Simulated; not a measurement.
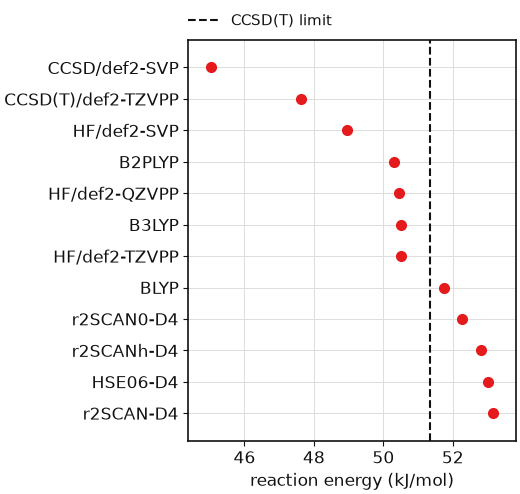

Electronic reaction energy of CH₅ClSi₂ (Cl[SiH]1C[SiH2]1) + NH₃ (N) → CH₇NSi₂ (N[SiH]1C[SiH2]1) + HCl (Cl) (SMILES in brackets) at several levels (functionals in def2-TZVPP unless a basis is named), isolated molecules at PBE0-D4 triple-zeta geometries, minima by their frequencies, no zero-point or thermal terms. The line is frozen-core CCSD(T) at the basis limit (MP2 extrapolated from triple and quadruple zeta, plus CCSD(T) less MP2 in a smaller set). B2PLYP holds a correlation term that converges slowly with the basis, so part of the distance to the limit is basis error. No dispersion term is added to B2PLYP, B3LYP and BLYP. The distance of CCSD/def2-SVP, CCSD(T)/def2-TZVPP and HF/def2-SVP to the limit includes basis error.

**What range do the values span, the line included?**

From 45.0 kJ/mol (CCSD/def2-SVP) to 53.2 kJ/mol (r2SCAN-D4).

**What do zero-point energy and temperature add?**

Zero-point change −9.1 kJ/mol; at 298.15 K and 1 bar the CCSD(T) limit plus thermal terms gives an enthalpy of reaction of 43.0 and a free energy of 43.2 kJ/mol (harmonic PBE0-D4 modes, ideal gas).
